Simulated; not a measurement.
The calculation's input:

```
crystal:
  periodic: [false, false, false]
  atoms:
    - {symbol: Ti, position_ang: [-0.300833, 0.533278, -1.947908]}
    - {symbol: N, position_ang: [-0.192705, 0.519011, -0.118911]}
    - {symbol: C, position_ang: [0.300248, 1.556860, 0.749436]}
    - {symbol: C, position_ang: [-0.612729, -0.730134, 0.492688]}
    - {symbol: C, position_ang: [0.539529, -1.605292, 0.961653]}
    - {symbol: H, position_ang: [-0.465028, 1.847607, 1.493084]}
    - {symbol: H, position_ang: [1.204340, 1.242224, 1.301076]}
    - {symbol: H, position_ang: [0.560380, 2.448974, 0.161697]}
    - {symbol: H, position_ang: [-1.303782, -0.504445, 1.327763]}
    - {symbol: H, position_ang: [-1.221449, -1.288836, -0.242499]}
    - {symbol: H, position_ang: [0.160238, -2.540930, 1.399230]}
    - {symbol: H, position_ang: [1.192286, -1.859411, 0.113210]}
    - {symbol: H, position_ang: [1.147899, -1.101808, 1.727962]}
    - {symbol: F, position_ang: [0.705115, -0.782500, -2.532158]}
    - {symbol: F, position_ang: [0.243326, 2.099808, -2.489668]}
    - {symbol: F, position_ang: [-1.956845, 0.165606, -2.396645]}
basis:
  gaussian: {orbitals: def2-TZVP, initial_orbitals: start.molden}
hamiltonian: {xc: pbe0, dispersion: d4}
scf: {omitted_lower_state_checks: [starts]}
output: {orbitals: {seedname: orbitals}}
```

Command:

```sh
dft run in.yaml --threads 4 --pin off --events-out ev --progress --plain --max-ram 4787MiB
```

Geometry: PBE0-D4/def2-SVP.

The calculation used RKS PBE0-D4/def2-TZVP.

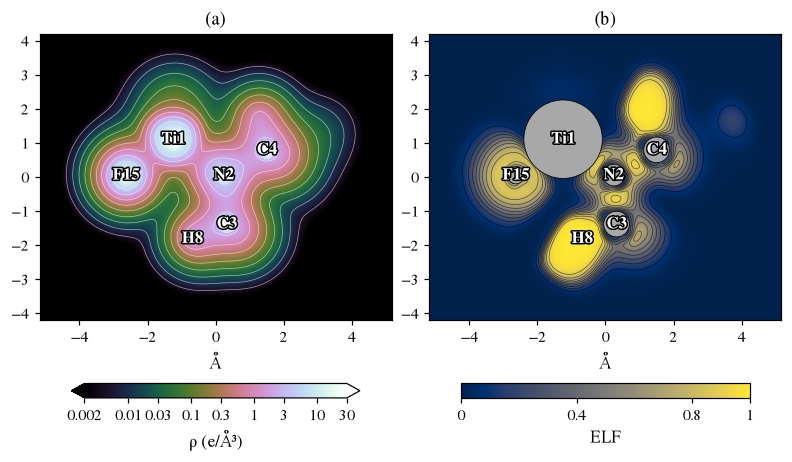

C$_{3}$H$_{8}$F$_{3}$NTi (Ti(NMeEt)F3). (a) electron density; (b) ELF on the plane of atoms N2, C3 and H8. Grey discs cover the atomic cores in the ELF map.

Describe what can be read from this map.

Answer.
- The plane passes through Ti, N, C, H and F nuclei.
- C–N (1.44 Å): ρ is about 2 e/Å³ halfway; the ELF peaks at about 0.90 between the atoms, as expected for localised, covalent bonding.
- Ti–F (1.74 Å): ρ is about 1.1 e/Å³ halfway; the ELF peaks at about 0.80 in the valence shell of F, 0.5 Å from its nucleus, and drops to about 0.25 between the two atoms.
- Ti–N (1.83 Å): ρ at the midpoint is about 1.1 e/Å³; the ELF peaks at about 0.90 in the valence shell of N, 0.6 Å from its nucleus, and is about 0.35 at the midpoint.
- C–Ti (2.77 Å): ρ is about 0.5 e/Å³ halfway; the ELF is about 0.45 at the midpoint.
- C–H (1.10 Å): ρ at the midpoint is about 2 e/Å³; the ELF climbs to about 1 towards the hydrogen, as it does in any bond to H (an ordinary covalent bond to hydrogen).

Time and hardware: the PBE0-D4/def2-TZVP single point behind this (16 atoms in its input) took 9.5 s (wall time) on 4 threads of Arm Neoverse V2. The host was shared, and the program was a development build.
